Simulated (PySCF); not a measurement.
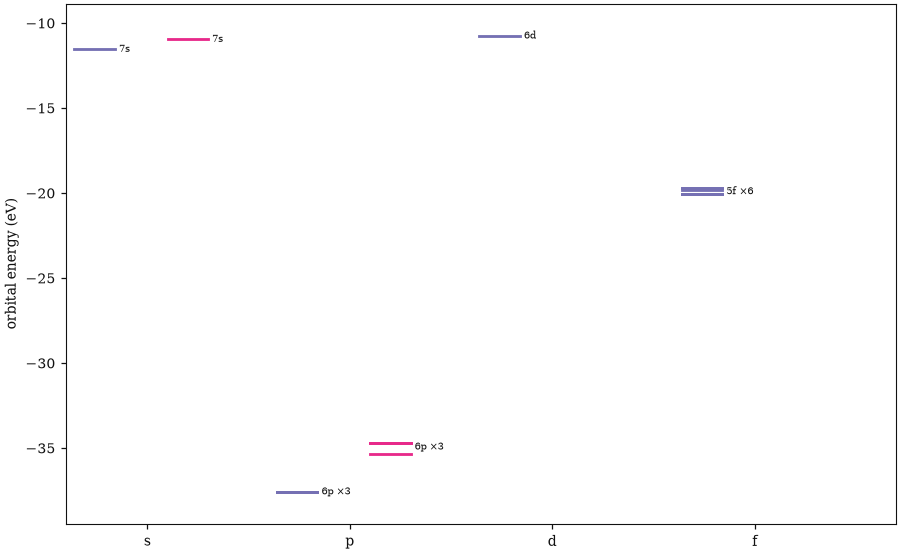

Figure 1. Orbital energies of the mean field, from the top down to −37.6 eV, by angular momentum, α spin at the left of each column and β at the right; ×n counts the orbitals under one label. Empty levels that the record names by l alone aren't drawn. The highest filled orbital is 6d α at −10.8 eV, the lowest empty one f α at −19.7 eV.

Run report: Cm⁺, atomic calculation

System: Cm⁺, configuration 1s2 2s2 2p6 3s2 3p6 3d10 4s2 4p6 4d10 4f14 5s2 5p6 5d10 5f6 6s2 6p6 6d1 7s2, multiplicity 8.
Method: unrestricted BP86, ANO-RCC-VTZP, spin-free X2C-1e, Gaussian nucleus (PySCF).

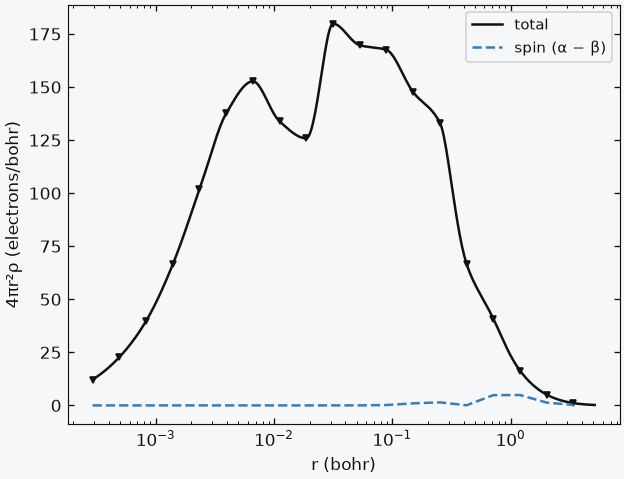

Figure 2. Spherically averaged radial density 4πr²ρ of the mean field and its spin part; markers are the stored points, which are sparse, and the line is a monotone interpolation between them. The largest stored value is 180 electrons/bohr at r = 0.031 bohr. Root-mean-square radii of the shells: 5d 0.856, 5f 1.28, 6s 1.41, 6p 1.74, 6d 2.85, 7s 3.52 bohr.

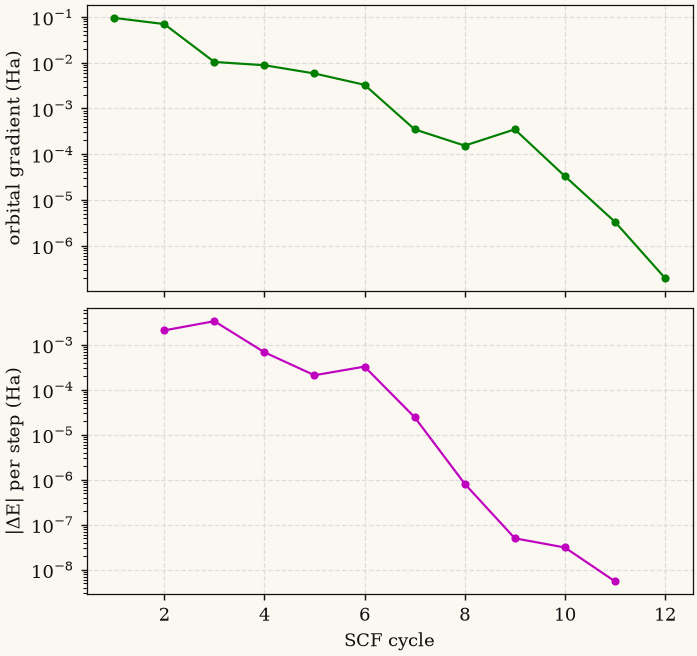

Figure 3. Convergence: orbital gradient and change of the energy from step to step (the smallest changes aren't drawn) against the SCF cycle. The residual comes down, with one marked jump up, by a factor of about 2, at step 9. It goes from 0.096 to 2.0×10⁻⁷ in 12 steps.

Input and output of the run follow.

## Input
```python
from pyscf import gto, scf, dft, mp, cc
import basis_set_exchange as bse
mol = gto.M(atom="Cm 0 0 0", charge=1, spin=7, symmetry="D2h",
            basis=gto.basis.parse(bse.get_basis("ANO-RCC-VTZP", elements=["Cm"], fmt="nwchem")),
            nucmod="G")
mf = dft.UKS(mol, xc="B88,P86").sfx2c1e()
mf.irrep_nelec = {'Ag': (13, 13), 'B1g': (4, 3), 'B2g': (3, 3), 'B3g': (3, 3), 'Au': (2, 1), 'B1u': (8, 7), 'B2u': (9, 7), 'B3u': (9, 7)}
mf.kernel()
```

The script is an equivalent of what the driver set up; the driver started from orbitals of its own, so the log can be shorter than this script's would be, and it computed the properties (radii, ⟨L²⟩, response) afterwards. It held the occupations shell by shell, which the script's counts by irreducible representation don't always enforce.

## The program's output (extracts)
```
damping factor = 0
level_shift factor = 0
DIIS = <class 'pyscf.scf.diis.CDIIS'>
diis_start_cycle = 1
diis_space = 10
diis_damp = 0
SCF conv_tol = 1e-09
SCF conv_tol_grad = None
number electrons alpha = 51  beta = 44
XC functionals = B88,P86
    A. D. Becke.,  Phys. Rev. A 38, 3098 (1988)
    J. P. Perdew.,  Phys. Rev. B 33, 8822 (1986)
cycle= 1 E= -31236.7800879844  delta_E= -0.024  |g|= 0.0956  |ddm|= 0.478
cycle= 2 E= -31236.7821877962  delta_E= -0.0021  |g|= 0.0701  |ddm|= 0.489
cycle= 3 E= -31236.7855509363  delta_E= -0.00336  |g|= 0.0104  |ddm|= 0.212
cycle= 4 E= -31236.7862359557  delta_E= -0.000685  |g|= 0.00882  |ddm|= 0.108
cycle= 5 E= -31236.7864468562  delta_E= -0.000211  |g|= 0.00582  |ddm|= 0.0415
cycle= 6 E= -31236.7867755143  delta_E= -0.000329  |g|= 0.00329  |ddm|= 0.174
cycle= 7 E= -31236.7868001284  delta_E= -2.46e-05  |g|= 0.000349  |ddm|= 0.0371
cycle= 8 E= -31236.7868009429  delta_E= -8.15e-07  |g|= 0.000154  |ddm|= 0.00866
cycle= 9 E= -31236.7868009927  delta_E= -4.98e-08  |g|= 0.000349  |ddm|= 0.00252
cycle= 10 E= -31236.7868010238  delta_E= -3.11e-08  |g|= 3.31e-05  |ddm|= 0.0013
cycle= 11 E= -31236.7868010293  delta_E= -5.54e-09  |g|= 3.32e-06  |ddm|= 0.000572
cycle= 12 E= -31236.7868010294  delta_E= -9.82e-11  |g|= 1.96e-07  |ddm|= 6.7e-05
converged SCF energy = -31236.7868010294  <S^2> = 16.139227  2S+1 = 8.096722
```

## Results in brief

```
      quantity                      value
       outcome                  converged
  total energy        −31236.7868 hartree
          ⟨S²⟩                     16.139
          ⟨L²⟩                      19.39
SCF iterations                         12
      hardware  1 CPU thread, shared host
      CPU time     14 s (integrals apart)
```

## Remarks

The driver held the occupations shell by shell, and empty f levels lie below the filled 6d. Radii and densities are those of the two-component orbitals, without the picture-change correction, so the innermost s shells come out slightly too small (about 1 % for 1s near Z = 40, more for heavier atoms). This is not the ground configuration of the species. ⟨L²⟩ departs from that of the intended term, so the determinant mixes terms.
